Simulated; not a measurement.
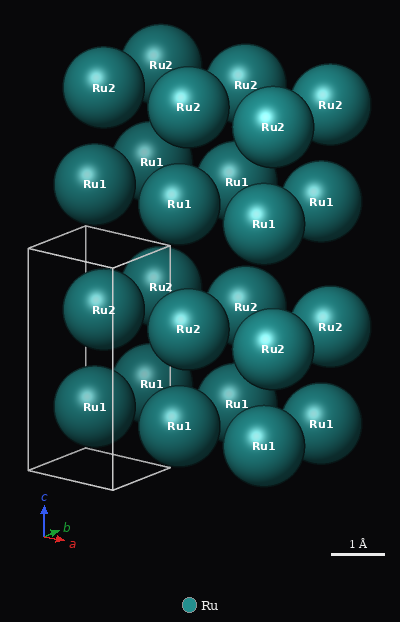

*The structure as given in the input (spheres-only view of the cell of the calculation, repeated 3 × 2 × 2, seen slightly off an axis; atoms are numbered from 1 in the order of the input).*

Geometry relaxation, with input and output: Ru

Ru (P6₃/mmc, 2 atoms in the cell), computed with DFT, PBE, all-electron LAPW, Dirac equation with spin-orbit coupling.

The run did not end well. It belongs to a series of runs on one base structure; here: hcp relaxed, LAPW. Figures and captions count atoms from 1; the log counts them from 0 in places.

Input file:
```yaml
crystal:
  lattice:
    - [2.7214750661, 0.0, 0.0]
    - [-1.360737533, 2.356866543, 0.0]
    - [0.0, 0.0, 4.2954322859]
  atoms:
    - { symbol: Ru, position: [0.3333333333, 0.6666666667, 0.25] }
    - { symbol: Ru, position: [0.6666666667, 0.3333333333, 0.75] }
kpoints:
  mp_grid: { grid: [17, 17, 10] }
scf:
  occupations: { method: fermi_dirac, width: 0.05 }
hamiltonian:
  xc: pbe
  pseudopotentials: { kind: all_electron, lapw: { basis_error: 0.0005 } }
output:
  forces: true
  stress: true
  eigenvalues: true
  populations: true
relax:
  f_tol: 0.005
  max_steps: 25
  cell: {}
magnetization:
  noncollinear: true
  spin_orbit: true
```

Command:
```bash
dft run input.yaml --threads 2 --pin off --max-ram 5120MiB --backend cpu --events-out ev --progress --plain --runs-dir out
```

The program's output:
```
The last accepted step is kept in [file] (removed where the run ends without a failure and the disk answers)
Ru: projections on atomic orbitals take those of the free atom 1s2 2s2 2p6 3s2 3p6 3d10 4s2 4p6 4d7 5s1, of charge +0.00 (hamiltonian.pseudopotentials.projection_atoms)
LAPW: plane waves up to 9.146 Å⁻¹, error target 5.0e-4 eV per atom; Dirac's equation on spinors; Ru in spheres of 1.291 Å, 32 of its electrons in bands (how accurate: hamiltonian.pseudopotentials.lapw.basis_error, Limitations)
Engine: dft, aarch64-unknown-linux-gnu
Pseudopotentials: kind: all_electron
Pseudopotential: Ru, LAPW, valence charge 32, lapw/all_electron/dirac/gaussian/Ru, Dirac's equation, gaussian nucleus
Functional definition: PBE
  parameter kappa = 0.804
  parameter beta = 0.06672455060314922
  exchange = pbe_x(kappa = kappa, mu = beta*pi^2/3)
  correlation = pbe_c(beta = beta)
non-collinear run that drives no moment, with spin-orbit: no starting moment large enough to seed its density (crystal.atoms[].spin), no starting occupations that ask for one, no magnetisation constraint and no magnetic field, so the semilocal B_xc is pinned to zero
Crystal: 2 atoms, lattice volume = 27.552 Å³
Basis set: ecut = 318.7083403857211 eV, 337 PW (Γ), exchange–correlation at level 2
Bands: 78, of which v1, the nominal top of the filled ones, is band 64 counted from 1 (63 counted from 0)
Symmetry: 24 space group operations + 24 with time reversal
Magnetic group: BNS 194.264 (UNI 1494), of the structure as read, at distance tolerance 3.0e-5 Å
k-points: 198 of 2890
Non-local potential: Ru, projectors of the file, none
Initial density: superposition of atomic densities (chi_scale 0.1, normalization cell)
Initial wavefunctions: plane waves of lowest kinetic energy (no species holds an atomic orbital)
Functional: x = pbe(κ = 0.804, μ = 0.2195149727645171), c = pbe(β = 0.06672455060314922)
iter 1 solved again at ethr=7.69e-4 eV; its pass at ethr=1.00e-1 eV (dr2=4.92e-1 eV) is discarded
SCF iter   1: F=—  HF=-246634.669398 eV  |F-HF|=—  |Δ(HF+E_count)|=         —  Δρ=5.75e-2  dr2=4.93e-1  dr2_m=0.00e0 (ungated)  ethr=7.69e-4  |M|=0.00e0 ∫|m|=0.00e0 μB  β_m=0.30  ⟨swp⟩=2.5  Hψ=94157  notcnv=0
preconditioner: auto → Kerker (q_TF=auto, 3.140 Å⁻¹)  [metal: Δε(μ)=0.007 eV  Ē_g=10.301 eV  σ=0.050 eV  W_gap=0.04  n_scr=22 (ndim 8)  ℏωp=28.3 eV  f_vac=0.000  D(μ)=1.79/eV (n_scr^D=22)]
spin=Noncollinear: Kerker preconditioning applied to the charge; magnetization (m_x, m_y, m_z) channels mix plain (no charge-response kernel on spin).
SCF iter   2: F=—  HF=-246633.616393 eV  |F-HF|=—  |Δ(HF+E_count)|=    1.05e0  Δρ=3.15e-2  dr2=1.64e-1  dr2_m=0.00e0 (ungated)  ethr=7.69e-4  |M|=0.00e0 ∫|m|=0.00e0 μB  β_m=0.39  ⟨swp⟩=2.1  Hψ=47557  notcnv=0  defer=2
SCF iter   3: F=—  HF=-246633.449376 eV  |F-HF|=—  |Δ(HF+E_count)|=   1.67e-1  Δρ=1.41e-2  dr2=4.11e-2  dr2_m=0.00e0 (ungated)  ethr=2.56e-4  |M|=0.00e0 ∫|m|=0.00e0 μB  β_m=0.63  ⟨swp⟩=2.0  Hψ=45118  notcnv=0
SCF iter   4: F=—  HF=-246633.442904 eV  |F-HF|=—  |Δ(HF+E_count)|=   6.47e-3  Δρ=5.08e-3  dr2=6.88e-3  dr2_m=0.00e0 (ungated)  ethr=6.42e-5  |M|=0.00e0 ∫|m|=0.00e0 μB  β_m=0.82  ⟨swp⟩=2.0  Hψ=44747  notcnv=0
iter 5 solved again at ethr=6.09e-7 eV; its pass at ethr=1.08e-5 eV (dr2=3.90e-4 eV) is discarded
SCF iter   5: F=—  HF=-246633.444036 eV  |F-HF|=—  |Δ(HF+E_count)|=   1.13e-3  Δρ=1.27e-3  dr2=3.89e-4  dr2_m=0.00e0 (ungated)  ethr=6.09e-7  |M|=0.00e0 ∫|m|=0.00e0 μB  β_m=0.91  ⟨swp⟩=2.0  Hψ=76368  notcnv=0
SCF iter   6: F=—  HF=-246633.444061 eV  |F-HF|=—  |Δ(HF+E_count)|=   2.45e-5  Δρ=2.60e-4  dr2=1.32e-5  dr2_m=0.00e0 (ungated)  ethr=6.08e-7  |M|=0.00e0 ∫|m|=0.00e0 μB  β_m=0.95  ⟨swp⟩=2.0  Hψ=44916  notcnv=0
SCF iter   7: F=—  HF=-246633.444059 eV  |F-HF|=—  |Δ(HF+E_count)|=   2.07e-6  Δρ=6.02e-5  dr2=9.77e-7  dr2_m=0.00e0 (ungated)  ethr=2.07e-8  |M|=0.00e0 ∫|m|=0.00e0 μB  β_m=0.89  ⟨swp⟩=2.0  Hψ=44916  notcnv=0
SCF iter   8: F=—  HF=-246633.444058 eV  |F-HF|=—  |Δ(HF+E_count)|=   4.40e-7  Δρ=2.06e-5  dr2=1.23e-7  dr2_m=0.00e0 (ungated)  ethr=1.53e-9  |M|=0.00e0 ∫|m|=0.00e0 μB  β_m=0.95  ⟨swp⟩=2.0  Hψ=44916  notcnv=0
SCF iter   9: F=-246633.444058 eV  HF=-246633.444058 eV  |F-HF|=4.54e-9  |Δ(HF+E_count)|=   4.07e-8  Δρ=5.86e-6  dr2=8.62e-9  dr2_m=0.00e0 (ungated)  ethr=1.92e-10  |M|=0.00e0 ∫|m|=0.00e0 μB  ⟨swp⟩=2.0  Hψ=44916  notcnv=0
SCF 1 converged in 9 iterations: F = -246633.444058 eV  dr2 = 8.62e-9
relax step   1: F+E_penalty+E_count = -246633.44405814 eV  Δ(F+E_penalty+E_count) = +0.000e0 eV  max|allowed force component| = 3.932e-17 eV/Å  Δτ_max = 0.0000 Å  P = -0.059 GPa  Ω = 27.552 Å³  (9 SCF iters, accepted)
Crystal: 2 atoms, lattice volume = 27.541 Å³
Basis set: ecut = 318.79338749804896 eV, 337 PW (Γ), exchange–correlation at level 2
Initial density: handed on by an earlier stage of this run
Initial wavefunctions: those handed on with the density
iter 1 solved again at ethr=3.77e-11 eV; its pass at ethr=1.00e-1 eV (dr2=2.41e-8 eV) is discarded
SCF iter   1: F=—  HF=-246633.444058 eV  |F-HF|=—  |Δ(HF+E_count)|=         —  Δρ=6.32e-6  dr2=1.03e-8  dr2_m=0.00e0 (ungated)  ethr=3.77e-11  |M|=0.00e0 ∫|m|=0.00e0 μB  β_m=0.30  ⟨swp⟩=5.2  Hψ=82978  notcnv=0
```

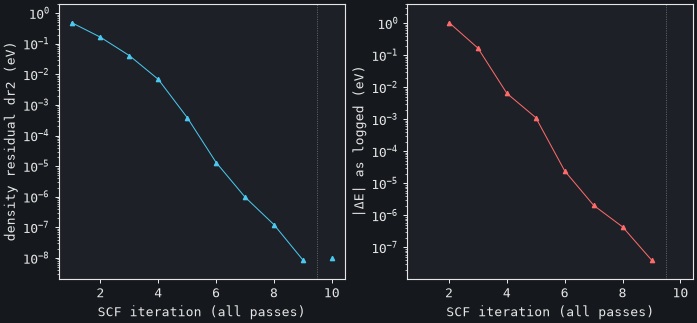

*Convergence of the self-consistent field: density residual dr2 and size of the energy change against the SCF iteration. Dotted lines part the SCF passes that the log prints in full.*

```
preconditioner: auto → Kerker (q_TF=auto, 3.140 Å⁻¹)  [metal: Δε(μ)=0.008 eV  Ē_g=10.255 eV  σ=0.050 eV  W_gap=0.04  n_scr=22 (ndim 8)  ℏωp=28.3 eV  f_vac=0.000  D(μ)=2.20/eV (n_scr^D=22)]
spin=Noncollinear: Kerker preconditioning applied to the charge; magnetization (m_x, m_y, m_z) channels mix plain (no charge-response kernel on spin).
```

Outcome:

- outcome: stopped at the time limit
- space group (tolerance 0.01 Å): P6₃/mmc (194)
- hardware: 2 threads of Arm Neoverse N1, 24 GiB of memory available, shared host
- wall time: 17 min (CPU time 33 min)
- peak memory: 2.1 GiB

The run was cut off by its time limit, so the output is incomplete.
